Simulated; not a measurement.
## From PBE to G0W0: Y2CF2 (MXene monolayer)

Aim: the quasiparticle gap of Y2CF2 (MXene monolayer), starting from PBE.

Main program and level: unnamed code; PBE, then G0W0 on it, plane waves, PAW.

## Step 1: Starting point

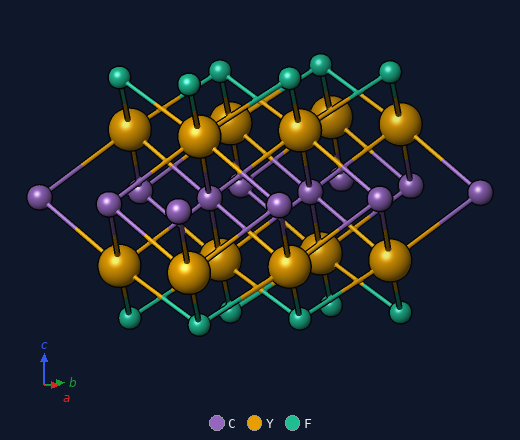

The starting structure, seen from the side, with the c axis up (carbon purple, yttrium orange, fluorine teal). 2×3×1 cells are drawn. Some periodic images of atoms are drawn too.

The cell holds 5 atoms: 1 C, 2 Y and 2 F. Cell: a = 3.555 Å, b = 3.555 Å, c = 33.400 Å, α = 90.0°, β = 90.0°, γ = 120.0°. Vacuum lies along c.

The structure was relaxed with PBE-D3(BJ). The runs that relaxed it are not among those shown. The default PAW set here is soft_2. Its files were made with PBE. The Coulomb interaction is cut off across the vacuum.

## Step 2: Bands along the symmetry lines

Levels along a band path, at the cheap level, show where the edges lie and whether the meshes to come will hold them.

This step: DFT, PBE, plane waves, PAW.

Input file input.yaml:

```yaml
crystal:
  lattice:
    - [3.5545917742, 0.0, 0.0]
    - [-1.7772958871, 3.0783667766, 0.0]
    - [0.0, 0.0, 33.4]
  atoms:
    - { symbol: C, position: [0.0, 0.0, 0.5] }
    - { symbol: "Y", position: [0.3333333333, 0.6666666667, 0.5410538645] }
    - { symbol: "Y", position: [0.6666666667, 0.3333333333, 0.4589461355] }
    - { symbol: F, position: [0.6666666667, 0.3333333333, 0.5762566794] }
    - { symbol: F, position: [0.3333333333, 0.6666666667, 0.4237433206] }
  periodic: [true, true, false]
kpoints:
  mp_grid: { grid: [6, 6, 1] }
  band_path:
    path:
      - [0, 0, 0]
      - [0.5, 0, 0]
      - [0.3333333333333, 0.3333333333333, 0]
      - [0, 0, 0]
    npoints: 10
hamiltonian:
  xc: pbe
scf:
  occupations: { method: fermi_dirac, width: 0.02 }
  n_extra_bands: 5
output:
  eigenvalues: true
  write_density: true
  write_potential: true
  elf: true
  volumetric_format: npy
```

Command:

```console
$ dft run input.yaml --threads 4 --pin off --max-ram 17510MiB --backend cpu --events-out ev --progress --plain --runs-dir out
```

Numbers of over 12 decimals in the logs are rounded to 6 here.

What it wrote:

```text
scf.n_extra_bands = 5 over 20 filled bands (N_el = 40.0): the run solves 25 bands
Engine: dft, aarch64-unknown-linux-gnu
Pseudopotentials: kind: paw
Pseudopotential: C, paw, valence charge 4, recommended cutoff 420 eV (normal), C.paw
Pseudopotential: Y, paw, valence charge 11, recommended cutoff 420 eV (normal), Y.paw
Pseudopotential: F, paw, valence charge 7, recommended cutoff 420 eV (normal), F.paw
Functional definition: PBE
  parameter kappa = 0.804
  parameter beta = 0.066725
  exchange = pbe_x(kappa = kappa, mu = beta*pi^2/3)
  correlation = pbe_c(beta = beta)
Crystal: 5 atoms, lattice volume = 365.474 Å³
Basis set: ecut = 420 eV, 7053 PW (Γ)
Bands: 25, of which v1, the nominal top of the filled ones, is band 20 counted from 1 (19 counted from 0)
Symmetry: 12 space group operations
Space group: P-3m1 (ITA 164), of the structure as read, at distance tolerance 7.1e-5 Å
k-points: 7 of 36
Non-local potential: C, projectors of the file, l = 0: 2, l = 1: 2, l = 2: 1
Non-local potential: Y, projectors of the file, l = 0: 3, l = 1: 2, l = 2: 2, l = 3: 1
Non-local potential: F, projectors of the file, l = 0: 2, l = 1: 2, l = 2: 1
PAW form: soft (Blöchl's): semilocal exchange-correlation on the pseudo side does not see the compensation charge
PAW one-centre angular grid: C, 110 points (default); XC on 64 Gauss nodes
PAW one-centre angular grid: Y, 590 points (default); XC on 64 Gauss nodes
PAW one-centre angular grid: F, 110 points (default); XC on 64 Gauss nodes
Initial density: superposition of atomic densities (neutral atoms: chi_scale 0, normalization atom), corrected by the library's trained network
Initial wavefunctions: pseudopotential atomic-orbital guess
Functional: x = pbe(κ = 0.804, μ = 0.219515), c = pbe(β = 0.066725)
SCF iter   1: F=—  HF=-9571.437911 eV  |F-HF|=—  |Δ(HF+E_count)|=         —  Δρ=2.20e-3  dr2=1.70e-2  ethr=1.77e-3  ⟨swp⟩=10.6  Hψ=1194  notcnv=0
preconditioner: auto → Resta (q_TF=auto, 1.887 Å⁻¹)  ε∞=1.6  [insulator: Δε(μ)=1.071 eV  Ē_g=14.664 eV  σ=0.020 eV  W_gap=1.00  n_scr=20 (ndim 8)  ℏωp=11.0 eV  f_vac=0.768  D(μ)=0.00/eV (n_scr^D=0)  ε∞_Penn≈1.6  vacuum switching on, ρ_ref=1.6e-2 e/Å³]
SCF iter   2: F=—  HF=-9571.434383 eV  |F-HF|=—  |Δ(HF+E_count)|=   3.53e-3  Δρ=1.11e-3  dr2=5.01e-3  ethr=4.24e-5  ⟨swp⟩=4.7  Hψ=448  notcnv=0  defer=6
SCF iter   3: F=—  HF=-9571.434068 eV  |F-HF|=—  |Δ(HF+E_count)|=   3.15e-4  Δρ=7.07e-4  dr2=2.30e-3  ethr=1.25e-5  ⟨swp⟩=2.1  Hψ=267  notcnv=0  defer=6
SCF iter   4: F=—  HF=-9571.433739 eV  |F-HF|=—  |Δ(HF+E_count)|=   3.29e-4  Δρ=1.26e-4  dr2=4.25e-5  ethr=5.76e-6  ⟨swp⟩=3.0  Hψ=338  notcnv=0  defer=6
SCF iter   5: F=—  HF=-9571.433754 eV  |F-HF|=—  |Δ(HF+E_count)|=   1.50e-5  Δρ=6.78e-5  dr2=1.21e-5  ethr=1.06e-7  ⟨swp⟩=3.0  Hψ=373  notcnv=0  defer=6
SCF iter   6: F=—  HF=-9571.433758 eV  |F-HF|=—  |Δ(HF+E_count)|=   3.81e-6  Δρ=2.36e-5  dr2=1.11e-6  ethr=3.01e-8  ⟨swp⟩=3.3  Hψ=361  notcnv=0  defer=6
SCF iter   7: F=—  HF=-9571.433759 eV  |F-HF|=—  |Δ(HF+E_count)|=   8.91e-7  Δρ=5.21e-6  dr2=1.06e-7  ethr=2.78e-9  ⟨swp⟩=3.0  Hψ=332  notcnv=0  defer=6
SCF iter   8: F=-9571.433758 eV  HF=-9571.433759 eV  |F-HF|=2.78e-8  |Δ(HF+E_count)|=   2.09e-8  Δρ=3.57e-6  dr2=3.99e-8  ethr=2.50e-10  ⟨swp⟩=12.0  Hψ=713  notcnv=0
SCF 1 converged in 8 iterations: F = -9571.433758 eV  dr2 = 3.99e-8
  greatest PAW one-centre occupation: 0.993 electrons in one spin orbital (limit 2), on the Y atom at site 2 (counted from 0), in its partial waves of l = 0
NSCF: frozen V_eff on 31 k-points
WARN: The output density's exchange-correlation potential varies sharply where the density is thin. Do not read a vacuum level from v_tot or v_xc, or from such a field of the output density. On a cell that repeats whose density bears no net charge and no dipole along the vacuum's axis use v_es (v_loc + v_h of the components); under efield.dipole_correction with no amplitude use v_es + v_field, which holds any externa [...]
SCF converged after 8 iterations
Free energy (F): -9571.433758 eV
Harris-Foulkes:  -9571.433759 eV  (|F-HF|=2.78e-8)
Internal energy: -9571.433758 eV  (E = F + TS)
E sigma→0 (E₀):  -9571.433758 eV
Fermi energy:    -3.726340 eV
--- Per-component energies (eV) ---
  E_band       = -781.450790
  E_kinetic    = 1114.407519
  E_local      = -84269.661913  (includes V_loc(G=0)·N_el)
  E_nonlocal   = 272.406863
  E_hartree    = 41506.160055
  E_xc         = -557.741811
  E_vxc        = -666.693067  (∫ρ·V_xc dr)
  E_paw        = -6150.191881  (= ΣΔE_a)
  E_vpaw       = -244.234648  (= ΣTr[D̂ρ^β])
  E_aug_tail   = 0.004140  (compensation charges beyond the density's cutoff)
  E_ewald      = 38513.183269
  E_smearing   = -0.000000  (= −TS)
  E_closure    = -0.000000  (closes the sum)
  Σ components = -9571.433758   (vs F -9571.433758, Δ=0.00e0)
--- Band table (eV; the first three rows and the last of 7) ---
  k-point 0: bands = [... 16 lower, -9.8751, -5.7817, -4.2781, -4.2781, -1.4474 (-1.4474°), -1.2810, -1.1059, -1.1059, ... 1 higher]
  k-point 1: bands = [... 16 lower, -9.7821, -5.4890, -4.9436, -4.3606, -1.8942, -1.1492 (-1.1492°), -0.8637, -0.6837, ... 1 higher]
  k-point 2: bands = [... 16 lower, -9.8802, -5.6836, -5.0485, -4.4365, -2.8111, -0.4433, 0.1360 (0.1360°), 0.2592, ... 1 higher]
  k-point 6: bands = [... 16 lower, -9.8061, -5.5145, -5.5145, -4.9004, -1.2726, -0.2887, -0.2887, 0.3845, ... 1 higher]
  ° read free of the cell's end (the report's vacuum.weakly_bound_levels)
```

Run time: 3.5 s. Hardware: 4 threads of Arm Neoverse V1, shared host; peak memory 0.65 GiB.

Reading the cycles: dr2 is the Hartree energy of the density residual (eV), the measure of convergence; HF is the Harris–Foulkes estimate of the energy, which meets the free energy F at convergence.

Numbers from this step:

| Quantity | Value |
| --- | --- |
| filled bands | 20 |
| gap | 1.111 eV |
| valence top at | Γ |
| conduction bottom at | k = (0.000, -0.500, 0.000) |
| least direct gap | 1.277 eV |
| cell height | 33.4 Å |
| thickness between outer atoms | 5.094 Å |
| ionisation potential (top face) | 4.278 eV |
| electron affinity (top face) | 3.168 eV |

The gap is indirect, with the least direct gap 0.17 eV higher.

Electronic bands along the path, in eV, zero at the top of the highest nominally filled band:

```tsv
point	band 17	band 18	band 19	band 20	band 21	band 22	band 23	band 24
Γ	-5.60	-1.50	0.00	0.00	2.83	3.00	3.17	3.17
M	-5.53	-1.59	-0.63	-0.17	1.11	4.33	4.89	5.08
K	-5.53	-1.24	-1.24	-0.62	3.01	3.99	3.99	4.66
Γ	-5.60	-1.50	0.00	0.00	2.83	3.00	3.17	3.17
```

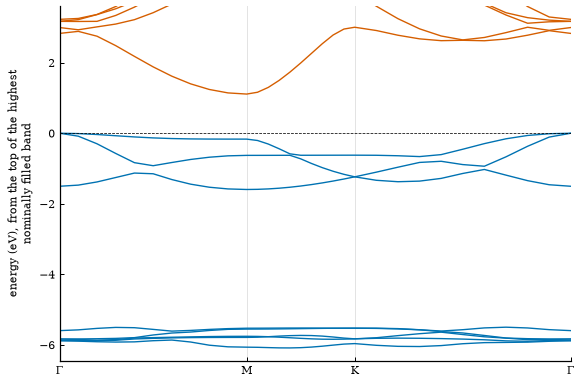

Electronic bands along the path; lines of filled and empty bands in two colours.

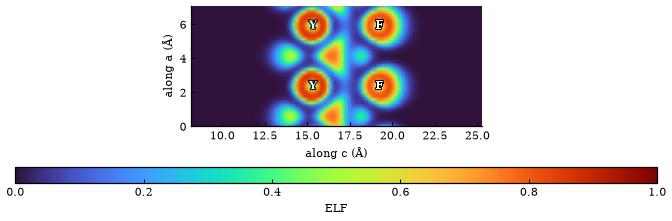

ELF in the ca plane at fractional y = 0.333, with atoms of Y and F within 0.2 Å of it. It is the smooth field of the valence electrons, not physical close to the nuclei. The far vacuum is left out of the map.

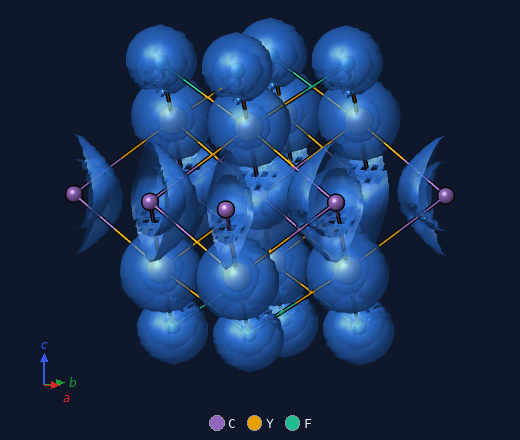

Surface of ELF = 0.79. 2×2×1 cells are drawn.

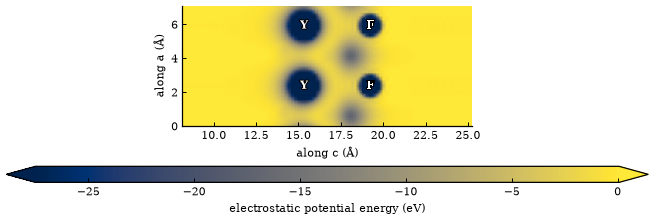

Electrostatic potential energy in the ca plane at fractional y = 0.333, with atoms of Y and F within 0.2 Å of it. With pseudopotentials it is smooth inside the atoms' cores, unlike the true potential. The far vacuum is left out of the map.

## Step 3: One-shot GW

Now the one-shot GW correction: screening in the RPA, then the self-energy of the levels asked for.

This step: G0W0 on PBE, plane waves, PAW.

input.yaml, the sections that differ from step 2:

```yaml
kpoints:
  mp_grid: { grid: [6, 6, 1] }
scf:
  occupations: { method: fixed }
  convergence: { dr2_threshold: 1.0e-10 }
gw:
  n_empty_bands: 338
  ecut_chi: 55.0
  qp_bands: [v2, c2]
  qp_kpoints: band_edges
  screening: { model: contour_deformation }
# crystal, hamiltonian: as in step 2
# output: removed
```

What it wrote:

```text
[...]
Crystal: 5 atoms, lattice volume = 365.474 Å³
Basis set: ecut = 420 eV, 7053 PW (Γ)
Bands: 25, of which v1, the nominal top of the filled ones, is band 20 counted from 1 (19 counted from 0)
Symmetry: 12 space group operations
[...]
k-points: 7 of 36
[...]
SCF iter   1: F=—  HF=-9571.436690 eV  |F-HF|=—  |Δ(HF+E_count)|=         —  Δρ=2.21e-3  dr2=1.72e-2  ethr=1.77e-3  ⟨swp⟩=7.0  Hψ=919  notcnv=0  defer=20
[...]
SCF iter  11: F=-9571.433759 eV  HF=-9571.433759 eV  |F-HF|=5.28e-11  |Δ(HF+E_count)|=  9.09e-12  Δρ=3.53e-8  dr2=3.99e-12  ethr=1.00e-12  ⟨swp⟩=3.0  Hψ=363  notcnv=0
SCF 1 converged in 11 iterations: F = -9571.433759 eV  dr2 = 3.99e-12
[...]
NSCF: frozen V_eff on 7 k-points
G₀W₀ screening: q 1/7
[... further progress lines ...]
SCF converged after 11 iterations
Free energy (F): -9571.433759 eV
[...]
Internal energy: -9571.433759 eV  (E = F + TS)
E sigma→0 (E₀):  -9571.433759 eV
Fermi energy:    -4.278027 eV
[...]
--- Band table (eV; the first three rows and the last of 7) ---
  k-point 0: bands = [... 16 lower, -9.8752, -5.7817, -4.2780, -4.2780, -1.4474 (-1.4474°), -1.2810, -1.1059, -1.1059, ... 1 higher]
  k-point 1: bands = [... 16 lower, -9.7821, -5.4890, -4.9435, -4.3606, -1.8942, -1.1492 (-1.1492°), -0.8637, -0.6837, ... 1 higher]
  k-point 2: bands = [... 16 lower, -9.8802, -5.6836, -5.0485, -4.4365, -2.8111, -0.4433, 0.1360 (0.1360°), 0.2593, ... 1 higher]
  k-point 6: bands = [... 16 lower, -9.8061, -5.5144, -5.5144, -4.9003, -1.2726, -0.2886, -0.2886, 0.3845, ... 1 higher]
  ° read free of the cell's end (the report's vacuum.weakly_bound_levels)
--- G₀W₀: contour deformation, 7 samples at zero and on the imaginary axis and 2 off it, 36 q-points, 338 empty bands' worth ---
  eigenvalues of the whole cell's RPA ε∞ on this k-mesh (on a slab, of 1 + 4πα/V) = 1.1514, 2.9382, 2.9382; static W/v taken at q = 0 is 0.533441
  gw.qp_kpoints: band_edges: 7 of 7 stored k-points solved, in 1 pass; an edge of the gap read off the rows below is read off those points alone
    ik  band        ε_KS         Σx   Σc(E_QP)       V_xc       Z   E_QP_lin       E_QP  E_QP is
     0    19     -4.2780   -17.1634     1.8605   -15.1534  0.6910    -4.4289    -4.4275  root
     0    20     -4.2780   -17.1634     1.8605   -15.1534  0.6910    -4.4289    -4.4275  root
     0    21     -1.4474    -3.7707    -2.7427    -6.9892  0.7858    -0.9559    -0.9716  root
     0    22     -1.2810    -3.9762    -2.7091    -7.1976  0.7818    -0.7493    -0.7687  root
     1    19     -4.9435   -16.4867     1.9960   -14.2589  0.6784    -5.1793    -5.1753  root
     1    20     -4.3606   -16.9000     1.8430   -14.9028  0.6896    -4.5163    -4.5148  root
     1    21     -1.8942    -8.4489    -4.2682   -13.5194  0.7108    -1.0215    -1.0920  root
     1    22     -1.1492    -5.1762    -3.3397    -9.1057  0.7553    -0.5327    -0.5594  root
     2    19     -5.0485   -17.1598     2.3197   -14.5150  0.6811    -5.3816    -5.3736  root
     2    20     -4.4365   -16.9026     1.8939   -14.8454  0.6877    -4.6014    -4.5997  root
     2    21     -2.8111    -8.7204    -3.8722   -13.3436  0.7195    -2.0073    -2.0600  root
     2    22     -0.4433    -6.7678    -4.0064   -11.5045  0.7205     0.3383     0.2870  root
     3    19     -4.9059   -17.0783     2.2422   -14.5419  0.6832    -5.2063    -5.1999  root
     3    20     -4.4448   -17.0610     1.9347   -14.9591  0.6874    -4.6137    -4.6119  root
     3    21     -3.1674    -8.8427    -3.6953   -13.2645  0.7218    -2.3945    -2.4409  root
     3    22      0.0519    -7.7506    -4.7598   -13.3945  0.7043     1.0223     0.9360  root
     4    19     -5.1668   -17.1489     2.3102   -14.4902  0.6804    -5.5250    -5.5153  root
     4    20     -4.7318   -16.3410     1.8148   -14.3405  0.6832    -4.9199    -4.9175  root
     4    21     -1.6423    -8.3115    -4.3721   -13.4829  0.7032    -0.7702    -0.8430  root
     4    22     -1.6317    -9.5878    -4.1389   -14.5454  0.6969    -0.7337    -0.8129  root
     5    19     -4.9963   -16.3969     1.9734   -14.1804  0.6783    -5.2438    -5.2393  root
     5    20     -4.9156   -16.9256     2.2028   -14.4407  0.6820    -5.2035    -5.1976  root
     5    21     -2.2110    -9.2024    -3.9552   -13.9459  0.7082    -1.3546    -1.4226  root
     5    22     -0.4712    -8.7805    -4.6566   -14.2926  0.6744     0.4225     0.3842  root
     6    19     -5.5144   -16.9221     2.4311   -14.1913  0.6583    -5.8220    -5.8141  root
     6    20     -4.9003   -16.7489     2.1974   -14.2571  0.6834    -5.2010    -5.1946  root
     6    21     -1.2726    -8.5919    -4.5329   -13.9268  0.6924    -0.3938    -0.4707  root
     6    22     -0.2886    -8.7291    -4.7634   -14.4152  0.6597     0.6355     0.6340  root
```

Elapsed: 1.9 min, on 4 threads; peak memory 2.3 GiB; 7.4 min of CPU time.

This step gave:

```yaml
bands_summed: 358
plane_waves_in_the_screening_matrix: 341
q_points_in_the_mesh: 36
g0w0_gap_on_the_mesh: 1.987 eV
k_of_the_valence_top: 0, 0, 0
k_of_the_conduction_bottom: 0, -0.5, 0
starting_gap_on_the_mesh: 1.111 eV
z_at_the_valence_top: 0.6910
z_at_the_conduction_bottom: 0.7218
least_direct_g0w0_gap_on_the_computed_points: 2.171 eV
```

The gap on the mesh goes from 1.11 eV to 1.99 eV, a correction of +0.88 eV. Between the two edge states, bare exchange in place of the xc potential would open the gap by 6.43 eV, and correlation takes back 5.56 eV.

(Part 1 of 2 ends here.)

[Paths, hosts, dates, memory and timing lines, banners, echoed tables and standing remarks are left out of the program output.]

[Logs are printed without paths, hosts, clocks, repeated set-up lines and the standing remarks that a program may print on its own settings, such as how far it seeks lower states.]

[Runs of the session that timed out or met a known fault of the program may be left out.]

[Cells called generated may have been cut or substituted from an entry of the Crystallography Open Database or the Materials Project.]

[Hosts, paths, dates, database ids (printed as entryN), source tags and the programs' standing remarks are cut or masked in the printed files.]
